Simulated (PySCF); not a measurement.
## C3H5ClO2Si: geometry relaxation

- system: C3H5ClO2Si, SMILES ClC1=CO[SiH2]OC1
- method: PBE0-D3(BJ)/def2-SVP geometry optimisation, gas phase (PySCF 2.14.0)

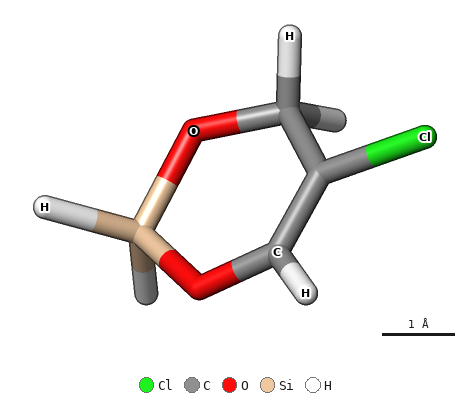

**Figure 1.** The structure as given in the input (stick view, seen at a tilt). Bond lengths as drawn: C–C 1.33 to 1.49 Å, C–Cl 1.74 Å, C–H 1.09 to 1.11 Å, C–O 1.30 to 1.41 Å, H–Si 1.43 to 1.47 Å and O–Si 1.64 to 1.68 Å.

## Results in brief

```csv
quantity,value
outcome,converged
total energy,−1016.510587 hartree
dipole moment,0.91 D
point group,C1
hardware,"1 CPU thread, shared host"
wall time,94 s
peak memory,0.52 GiB
```

## The input
```
{"job": {"xc": "PBE0", "basis": "def2-SVP", "d3": "d3bj", "grid": 1, "shake": 0.01, "kind": "geom"}, "charge": 0, "multiplicity": 1}
Cl     2.757910     0.974970    -0.485990
C      1.176390     0.310960    -0.192730
C      1.056840    -0.963360     0.151260
O     -0.056470    -1.586070     0.391370
Si    -1.525570    -0.779080     0.363780
O     -1.175580     0.804900     0.152390
C      0.048620     1.268650    -0.365530
H      1.957510    -1.594800     0.273310
H     -2.265460    -1.318020    -0.732600
H     -2.110190    -0.851050     1.708340
H     -0.100870     1.490800    -1.426210
H      0.276550     2.213810     0.153590
```

The first line tells a small driver script what to run in PySCF; the rest is the geometry in Å.

Command:
```bash
OMP_NUM_THREADS=1 python <driver script> task.json out
```

## Log
```
step   0  E = -1016.50331024  max force = 0.049991
step   1  E = -1016.50952450  max force = 0.015802
step   2  E = -1016.51006306  max force = 0.004494
step   3  E = -1016.51013123  max force = 0.001926
step   4  E = -1016.51015838  max force = 0.001744
step   5  E = -1016.51017646  max force = 0.000684
step   6  E = -1016.51021807  max force = 0.001022
step   7  E = -1016.51029348  max force = 0.002186
step   8  E = -1016.51040883  max force = 0.003079
step   9  E = -1016.51047064  max force = 0.002659
step  10  E = -1016.51056823  max force = 0.000998
step  11  E = -1016.51058386  max force = 0.000654
step  12  E = -1016.51058676  max force = 0.000216
optimisation converged
```

## Trajectory as extended XYZ (Å, eV, eV/Å), 13 frames, from step=0 to step=12
```
12
Properties=species:S:1:pos:R:3:forces:R:3 step=0 energy=-27660.46396
Cl    2.7579    0.9750   -0.4860   -0.1544   0.0177  -0.0224
C     1.1764    0.3110   -0.1927    0.4952   0.8544  -0.2113
C     1.0568   -0.9634    0.1513    2.5706  -0.2834   0.0000
O    -0.0565   -1.5861    0.3914   -1.9342  -1.3294   0.3904
Si   -1.5256   -0.7791    0.3638    0.2736   0.3634   0.9544
O    -1.1756    0.8049    0.1524    0.2029   0.3008  -0.0220
C     0.0486    1.2687   -0.3655   -0.3743   0.3871   0.1646
H     1.9575   -1.5948    0.2733   -0.2319   0.2704  -0.0848
H    -2.2655   -1.3180   -0.7326   -0.7851  -0.5524  -0.7690
H    -2.1102   -0.8510    1.7083   -0.3768  -0.3279   0.1379
H    -0.1009    1.4908   -1.4262    0.1583   0.2489  -0.4321
H     0.2766    2.2138    0.1536    0.1559   0.0504  -0.1057
12
Properties=species:S:1:pos:R:3:forces:R:3 step=1 energy=-27660.63306
Cl    2.7818    0.8405   -0.4859    0.0998   0.0475  -0.0080
C     1.2467    0.1457   -0.1031   -0.1319  -0.0607   0.0071
C     1.1661   -1.1460    0.2492   -0.8126  -0.1286   0.0447
O    -0.0088   -1.7974    0.5223    0.5913   0.2764  -0.0465
Si   -1.4901   -0.9955    0.4967    0.0220  -0.1581  -0.2837
O    -1.1204    0.6005    0.2635   -0.0278   0.0023   0.0827
C     0.0935    1.1041   -0.2377   -0.0092  -0.0793  -0.0461
H     2.0495   -1.7775    0.3232    0.1012  -0.1000   0.0340
H    -2.3111   -1.5667   -0.6125    0.1104   0.0892   0.0087
H    -2.2040   -1.2153    1.7747    0.0690   0.1299   0.1175
H    -0.0212    1.3860   -1.3046    0.0011  -0.0155   0.0731
H     0.3417    2.0313    0.3067   -0.0133  -0.0031   0.0164
12
Properties=species:S:1:pos:R:3:forces:R:3 step=2 energy=-27660.64772
Cl    2.7792    0.8429   -0.4779    0.0176  -0.0097  -0.0011
C     1.2392    0.1430   -0.1081   -0.0611   0.0297  -0.0076
C     1.1543   -1.1479    0.2420   -0.1826  -0.2130   0.0775
O    -0.0029   -1.8038    0.5229    0.2311   0.1398  -0.0470
Si   -1.4824   -1.0034    0.4862   -0.1163  -0.0386  -0.0322
O    -1.1224    0.5943    0.2641   -0.0221   0.0024   0.0404
C     0.0881    1.1014   -0.2359    0.0161   0.0074  -0.0205
H     2.0423   -1.7795    0.3255    0.0233   0.0237  -0.0149
H    -2.2965   -1.5647   -0.6262    0.0534   0.0144  -0.0163
H    -2.1812   -1.1879    1.7813    0.0364   0.0283   0.0161
H    -0.0287    1.3909   -1.2982   -0.0005   0.0116   0.0037
H     0.3347    2.0242    0.3168    0.0048   0.0040   0.0021
12
Properties=species:S:1:pos:R:3:forces:R:3 step=3 energy=-27660.64957
Cl    2.7763    0.8299   -0.4798    0.0075   0.0500  -0.0158
C     1.2301    0.1417   -0.1088    0.0891  -0.0017  -0.0130
C     1.1536   -1.1501    0.2424   -0.0990  -0.0403   0.0198
O     0.0018   -1.8019    0.5246    0.0239  -0.0205   0.0153
Si   -1.4811   -1.0058    0.4819   -0.0518  -0.0092   0.0261
O    -1.1276    0.5944    0.2694   -0.0088   0.0205   0.0256
C     0.0818    1.1035   -0.2316    0.0326  -0.0094  -0.0147
H     2.0471   -1.7758    0.3224   -0.0075   0.0263  -0.0127
H    -2.2781   -1.5650   -0.6411    0.0091  -0.0100  -0.0154
H    -2.1747   -1.1835    1.7808    0.0034  -0.0126  -0.0140
H    -0.0376    1.3985   -1.2918    0.0025   0.0081  -0.0066
H     0.3319    2.0237    0.3242   -0.0009  -0.0011   0.0054
12
Properties=species:S:1:pos:R:3:forces:R:3 step=4 energy=-27660.65031
Cl    2.7723    0.8415   -0.4887   -0.0185  -0.0283   0.0090
C     1.2322    0.1412   -0.1098   -0.0125   0.0083  -0.0028
C     1.1497   -1.1505    0.2434    0.0897   0.0261  -0.0278
O     0.0014   -1.8028    0.5281   -0.0341  -0.0237   0.0315
Si   -1.4830   -1.0084    0.4812   -0.0029   0.0329   0.0043
O    -1.1268    0.5928    0.2753    0.0093   0.0088   0.0188
C     0.0830    1.1025   -0.2275    0.0022   0.0053  -0.0135
H     2.0442   -1.7743    0.3197    0.0042  -0.0008  -0.0046
H    -2.2671   -1.5663   -0.6510   -0.0113  -0.0102  -0.0064
H    -2.1788   -1.1887    1.7777   -0.0127  -0.0191  -0.0153
H    -0.0386    1.4017   -1.2865   -0.0017   0.0026  -0.0006
H     0.3351    2.0209    0.3306   -0.0117  -0.0021   0.0074
12
Properties=species:S:1:pos:R:3:forces:R:3 step=5 energy=-27660.65081
Cl    2.7717    0.8401   -0.4921   -0.0075  -0.0098   0.0031
C     1.2319    0.1422   -0.1104   -0.0103   0.0038  -0.0005
C     1.1514   -1.1494    0.2432    0.0352   0.0142  -0.0199
O     0.0030   -1.8020    0.5305   -0.0124  -0.0077   0.0295
Si   -1.4825   -1.0087    0.4809    0.0081   0.0120  -0.0181
O    -1.1267    0.5933    0.2790    0.0025  -0.0029   0.0224
C     0.0823    1.1037   -0.2251   -0.0009   0.0027  -0.0111
H     2.0467   -1.7725    0.3175   -0.0003  -0.0038  -0.0035
H    -2.2628   -1.5667   -0.6548   -0.0035  -0.0001  -0.0031
H    -2.1842   -1.1963    1.7729   -0.0078  -0.0082  -0.0063
H    -0.0411    1.4046   -1.2834    0.0006   0.0012   0.0029
H     0.3340    2.0213    0.3345   -0.0036  -0.0012   0.0045
12
Properties=species:S:1:pos:R:3:forces:R:3 step=6 energy=-27660.65194
Cl    2.7653    0.8412   -0.5095    0.0151   0.0227  -0.0072
C     1.2293    0.1459   -0.1126   -0.0064  -0.0123   0.0085
C     1.1561   -1.1457    0.2426   -0.0372   0.0142  -0.0176
O     0.0108   -1.8000    0.5421   -0.0036   0.0113   0.0328
Si   -1.4793   -1.0135    0.4762    0.0361  -0.0308  -0.0525
O    -1.1271    0.5923    0.2974    0.0007  -0.0142   0.0225
C     0.0784    1.1078   -0.2119   -0.0193  -0.0059  -0.0045
H     2.0542   -1.7659    0.3074   -0.0089  -0.0112  -0.0007
H    -2.2377   -1.5664   -0.6782    0.0090   0.0179   0.0022
H    -2.2039   -1.2244    1.7510   -0.0002   0.0083   0.0094
H    -0.0535    1.4177   -1.2667    0.0062  -0.0006   0.0070
H     0.3311    2.0206    0.3547    0.0086   0.0007   0.0002
12
Properties=species:S:1:pos:R:3:forces:R:3 step=7 energy=-27660.65399
Cl    2.7450    0.8508   -0.5533    0.0407   0.0589  -0.0209
C     1.2215    0.1547   -0.1170    0.0009  -0.0369   0.0224
C     1.1651   -1.1374    0.2414   -0.1124   0.0330  -0.0195
O     0.0300   -1.7955    0.5725   -0.0094   0.0195   0.0379
Si   -1.4694   -1.0278    0.4616    0.0764  -0.0920  -0.0841
O    -1.1280    0.5861    0.3452    0.0007  -0.0074   0.0084
C     0.0671    1.1162   -0.1766   -0.0482  -0.0217   0.0128
H     2.0688   -1.7515    0.2815   -0.0197  -0.0208   0.0029
H    -2.1678   -1.5608   -0.7411    0.0237   0.0416   0.0074
H    -2.2481   -1.2910    1.6927    0.0096   0.0272   0.0303
H    -0.0851    1.4492   -1.2217    0.0136  -0.0044   0.0098
H     0.3245    2.0166    0.4072    0.0241   0.0029  -0.0073
12
Properties=species:S:1:pos:R:3:forces:R:3 step=8 energy=-27660.65713
Cl    2.7021    0.8711   -0.6289    0.0529   0.0781  -0.0346
C     1.2047    0.1678   -0.1222    0.0200  -0.0568   0.0323
C     1.1759   -1.1251    0.2407   -0.1583   0.0759  -0.0217
O     0.0603   -1.7869    0.6278   -0.0205  -0.0183   0.0342
Si   -1.4483   -1.0517    0.4340    0.1043  -0.1425  -0.0781
O    -1.1298    0.5709    0.4274   -0.0172   0.0412  -0.0238
C     0.0459    1.1269   -0.1145   -0.0653  -0.0473   0.0373
H     2.0854   -1.7320    0.2378   -0.0242  -0.0252   0.0045
H    -2.0363   -1.5374   -0.8471    0.0380   0.0621   0.0115
H    -2.3117   -1.3973    1.5837    0.0147   0.0363   0.0474
H    -0.1392    1.4968   -1.1416    0.0195  -0.0078   0.0060
H     0.3145    2.0065    0.4953    0.0360   0.0044  -0.0150
12
Properties=species:S:1:pos:R:3:forces:R:3 step=9 energy=-27660.65881
Cl    2.6479    0.8919   -0.7093    0.0351   0.0609  -0.0324
C     1.1835    0.1781   -0.1252    0.0340  -0.0488   0.0314
C     1.1806   -1.1148    0.2422   -0.1118   0.0988  -0.0173
O     0.0878   -1.7779    0.6880   -0.0267  -0.0769   0.0025
Si   -1.4209   -1.0733    0.4067    0.0769  -0.1367  -0.0216
O    -1.1331    0.5523    0.5095   -0.0505   0.0856  -0.0627
C     0.0221    1.1330   -0.0515   -0.0456  -0.0570   0.0461
H     2.0913   -1.7182    0.1933   -0.0151  -0.0155   0.0042
H    -1.8876   -1.4950   -0.9451    0.0394   0.0558   0.0150
H    -2.3605   -1.4948    1.4667    0.0142   0.0334   0.0466
H    -0.1933    1.5342   -1.0607    0.0166  -0.0041   0.0008
H     0.3058    1.9939    0.5779    0.0335   0.0046  -0.0127
12
Properties=species:S:1:pos:R:3:forces:R:3 step=10 energy=-27660.66147
Cl    2.6659    0.8892   -0.6810    0.0058   0.0181  -0.0074
C     1.1907    0.1741   -0.1216   -0.0093  -0.0080   0.0097
C     1.1745   -1.1186    0.2413    0.0231  -0.0090  -0.0214
O     0.0777   -1.7876    0.6666   -0.0408   0.0082   0.0266
Si   -1.4287   -1.0686    0.4194    0.0127  -0.0513  -0.0189
O    -1.1354    0.5596    0.4744    0.0013   0.0276  -0.0083
C     0.0293    1.1292   -0.0750   -0.0217  -0.0152   0.0114
H     2.0837   -1.7252    0.2060   -0.0029  -0.0033   0.0005
H    -1.9375   -1.5051   -0.9100    0.0089   0.0130  -0.0016
H    -2.3375   -1.4521    1.5214    0.0121   0.0131   0.0127
H    -0.1690    1.5160   -1.0931    0.0041   0.0044  -0.0009
H     0.3100    1.9988    0.5441    0.0067   0.0025  -0.0024
12
Properties=species:S:1:pos:R:3:forces:R:3 step=11 energy=-27660.66189
Cl    2.6538    0.8957   -0.6959   -0.0029  -0.0045  -0.0017
C     1.1864    0.1745   -0.1223   -0.0037  -0.0012  -0.0008
C     1.1750   -1.1185    0.2404    0.0337   0.0064  -0.0114
O     0.0822   -1.7864    0.6786   -0.0221   0.0014   0.0141
Si   -1.4235   -1.0727    0.4167   -0.0054  -0.0140   0.0029
O    -1.1382    0.5571    0.4846    0.0001   0.0126  -0.0061
C     0.0243    1.1289   -0.0659   -0.0035  -0.0033   0.0057
H     2.0839   -1.7252    0.1967   -0.0022   0.0013  -0.0010
H    -1.9116   -1.4982   -0.9234   -0.0003  -0.0021  -0.0023
H    -2.3410   -1.4619    1.5092    0.0046   0.0000   0.0012
H    -0.1763    1.5207   -1.0817    0.0011   0.0035  -0.0014
H     0.3086    1.9957    0.5555    0.0009  -0.0001   0.0007
12
Properties=species:S:1:pos:R:3:forces:R:3 step=12 energy=-27660.66197
Cl    2.6490    0.8966   -0.7049   -0.0043  -0.0056  -0.0017
C     1.1846    0.1749   -0.1240    0.0010   0.0006  -0.0052
C     1.1759   -1.1177    0.2401    0.0111   0.0066  -0.0004
O     0.0843   -1.7843    0.6852   -0.0027  -0.0023   0.0058
Si   -1.4217   -1.0742    0.4173   -0.0033   0.0005   0.0078
O    -1.1396    0.5566    0.4870   -0.0005   0.0056  -0.0091
C     0.0223    1.1290   -0.0637    0.0023  -0.0007   0.0026
H     2.0842   -1.7247    0.1933    0.0004   0.0004  -0.0014
H    -1.9032   -1.4995   -0.9253   -0.0019  -0.0027   0.0005
H    -2.3412   -1.4648    1.5074    0.0003  -0.0026  -0.0009
H    -0.1790    1.5229   -1.0786   -0.0001   0.0020  -0.0003
H     0.3081    1.9948    0.5586   -0.0021  -0.0016   0.0022
```

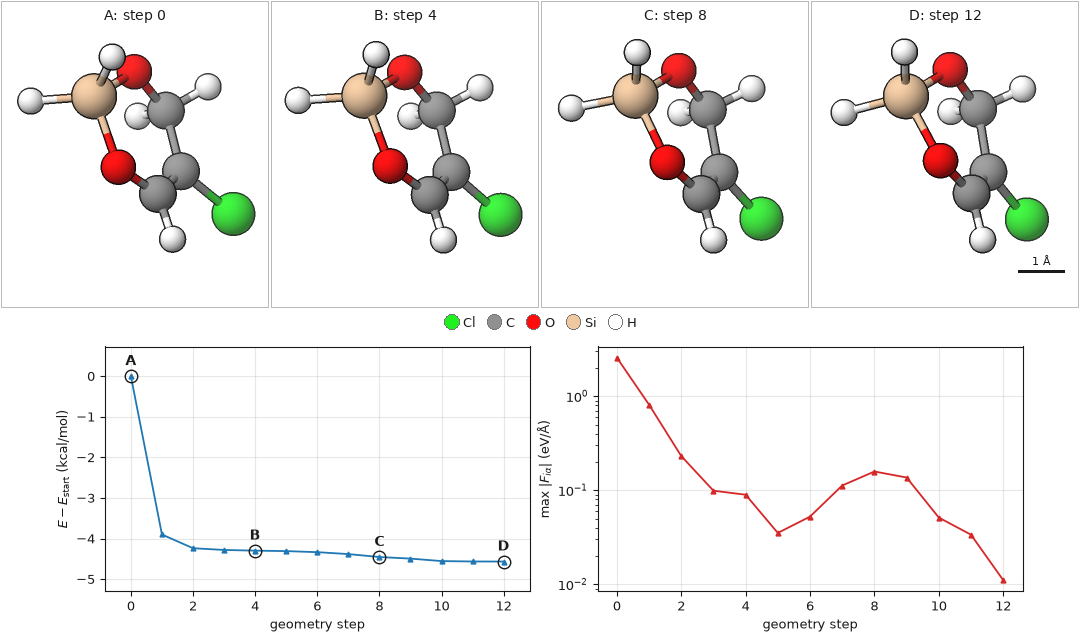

**Figure 2.** Frames of the relaxation (ball-and-stick view, seen at a tilt) above the curves, on which the letters mark them (steps are counted from 0).

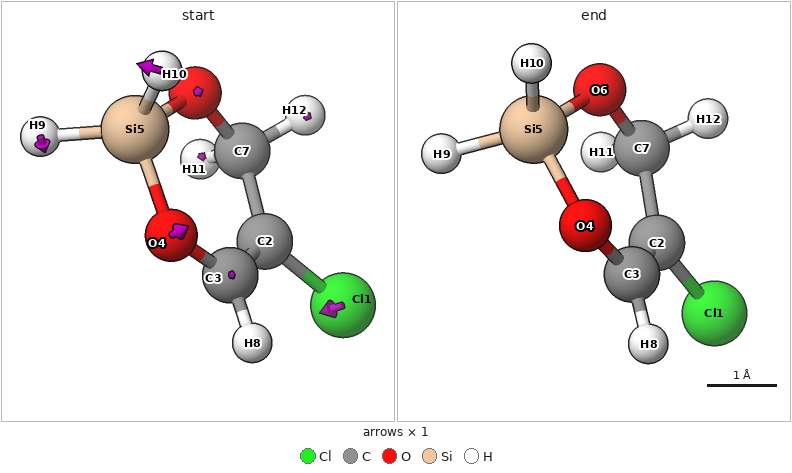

**Figure 3.** Before (left) and after (right) the relaxation, at one scale (ball-and-stick view, seen at a tilt). The pink arrows give the displacements, at true length. After 12 geometry steps the energy has fallen by 4.57 kcal/mol. The largest force component goes from 2.6 to 0.011 eV/Å. The atom that moves furthest after the best rigid fit is Cl1 (0.44 Å). Largest moves by element: Cl 0.44 Å, H 0.41 Å, O 0.37 Å, C 0.10 Å, Si 0.05 Å. Distances before and after: Si5–H9 1.428 → 1.488 Å, C3–O4 1.298 → 1.354 Å, Si5–O6 1.636 → 1.656 Å, C2–C3 1.325 → 1.343 Å. Among the angles that change: H9–Si5–H10 118.6° → 112.9°, O6–Si5–H10 104.5° → 109.6°, C3–O4–Si5 121.2° → 117.4°. (Atoms are counted from 1 in the order of the input.)

Hardware used: one thread of Arm Neoverse V1. The machine was shared with other jobs.
